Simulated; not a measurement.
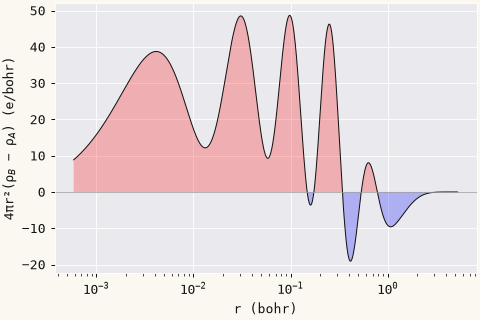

Two nuclei with the same 80 electrons, [Xe] 4f14 5d10 6s2, were computed: Cf¹⁸⁺; Rn⁶⁺. Level of theory: scalar-relativistic Kohn-Sham, PBE, spin-polarised, spherical densities, point nucleus. Computed with the in-house radial solver.

The plot shows the radial density of run B less that of run A; on the logarithmic r axis, areas aren't charges.

Assign A and B and describe the change of the density.

A is Rn⁶⁺; B is Cf¹⁸⁺. B holds 10 electrons more than A where the difference is positive (most at r = 0.098 bohr) and 10 electrons fewer where it is negative (most at r = 0.41 bohr), with no net change. The larger nuclear charge draws every shell in.

Time and hardware: of two timed runs behind this, the shorter took 0.41 s of wall time and the longer 0.43 s, on one thread (processor not recorded).
